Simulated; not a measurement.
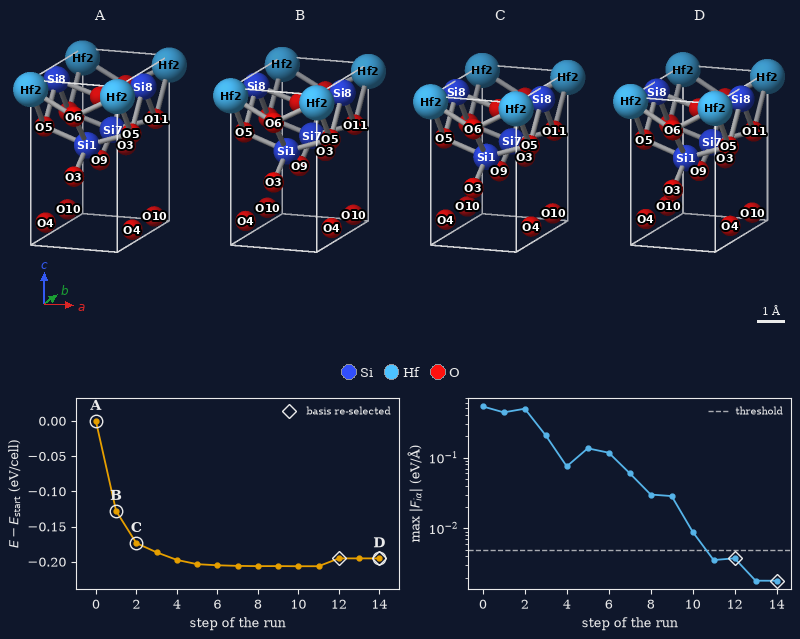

Frames of a relaxation of a crystal of HfSi3O8 (built on the tetragonal host type), marked on the history of the run. Style: ball-and-stick. Shown: the cell of the calculation, slightly off an axis.

Computed with DFT, r2SCAN, plane waves, PAW.

Input file:
```yaml
crystal:
  lattice:
    - [3.5379272715, 0.0, 0.0]
    - [0.0, 5.7662842594, 0.0]
    - [0.0, 0.0, 6.4912079992]
  atoms:
    - { symbol: Si, position: [0.5, 0.2529976242, 0.5773716414] }
    - { symbol: Hf, position: [0.0, 0.0, -0.0583230549] }
    - { symbol: O, position: [0.5, 0.0, 0.4360891234] }
    - { symbol: O, position: [0.0, 0.2898907464, 0.0811804526] }
    - { symbol: O, position: [0.0, 0.2659259033, 0.6670479112] }
    - { symbol: O, position: [0.5, 0.0, 0.7987948811] }
    - { symbol: Si, position: [0.5, 0.7470023758, 0.5773716414] }
    - { symbol: Si, position: [0.0, 0.5, -0.0926759277] }
    - { symbol: O, position: [0.5, 0.5, 0.4402696286] }
    - { symbol: O, position: [0.0, 0.7101092536, 0.0811804526] }
    - { symbol: O, position: [0.0, 0.7340740967, 0.6670479112] }
    - { symbol: O, position: [0.5, 0.5, 0.8246453391] }
kpoints:
  mp_grid: { grid: [6, 4, 4] }
hamiltonian:
  xc: r2scan
scf:
  occupations: { method: fermi_dirac, width: 0.02 }
relax:
  f_tol: 0.005
  cell: {}
output:
  write_density: true
  write_potential: true
  elf: true
  volumetric_format: npy
```

### Describe the path.

After 12 accepted moves (14 points after the start) the energy has fallen by 0.195 eV per cell of the calculation. Largest force component: 0.53 eV/Å at the start, 0.0018 eV/Å at the end. The pressure goes from −6.58 to 0.00 GPa. At 2 points the geometry stayed and the basis and grid were re-selected for the new cell (energy shift of 11.1 meV per cell of the calculation at most each time). The largest move relative to the cell is that of O3, 0.23 Å along −c. Largest moves by element: O 0.23 Å, Hf 0.16 Å, Si 0.12 Å. The drawn cell changes as follows: a 3.538 → 3.444 Å (−2.6 %), b 5.766 → 5.815 Å (+0.8 %), c 6.491 → 5.822 Å (−10.3 %); the volume changes by −11.9 %. Near-neighbour distances that change, for instance: Hf2–Hf2 3.538 → 3.444 Å, Si8–O12 1.849 → 1.799 Å, Si1–O5 1.864 → 1.817 Å, O5–Si8 2.063 → 2.098 Å. Bond angles that change, for instance: Si1–O9–Si7 116.0° → 120.9°, O6–Hf2–O6 124.7° → 120.1°, Hf2–O6–Hf2 124.7° → 120.1°. The space group stays Pmm2 (No. 25). Energy changes below include the shifts from bases selected anew. From step 0 to 1: O atoms move most (0.09 Å), volume −6.0 %, energy −0.128 eV per cell of the calculation. From step 1 to 2: O atoms move most (0.09 Å), volume −5.8 %, energy −45.6 meV per cell of the calculation. From step 2 to 14: O3 moves most (0.06 Å), volume −0.5 %, energy −21.7 meV per cell of the calculation.

```
step  E − E(0), meV/atom  largest force component, eV/Å  pressure, GPa  volume, Å³/atom                      note
   0                0.00                         0.5304          -6.58           11.035                          
   1              -10.65                         0.4375          -2.35           10.368                          
   2              -14.45                         0.4930           2.23            9.766                          
   3              -15.54                         0.2061           0.89            9.921                          
   4              -16.44                         0.0752           0.38            9.825                          
   5              -16.94                         0.1355           0.24            9.690                          
   6              -17.07                         0.1175           0.18            9.690                          
   7              -17.14                         0.0602          -0.17            9.725                          
   8              -17.17                         0.0300           0.05            9.709                          
   9              -17.17                         0.0286          -0.12            9.720                          
  10              -17.18                         0.0089           0.03            9.709                          
  11              -17.18                         0.0036           0.00            9.712                          
  12              -16.26                         0.0038           0.06            9.712  same geometry, new basis
  13              -16.25                         0.0018           0.00            9.717                          
  14              -16.26                         0.0018           0.00            9.717  same geometry, new basis
```

Timing: the r2SCAN relaxation behind this (12 atoms in its input) took 2.7 min on one NVIDIA H100 GPU, with 2 threads of AMD EPYC 7R13 (Zen 3). The machine was shared with other jobs. The program was a development build.
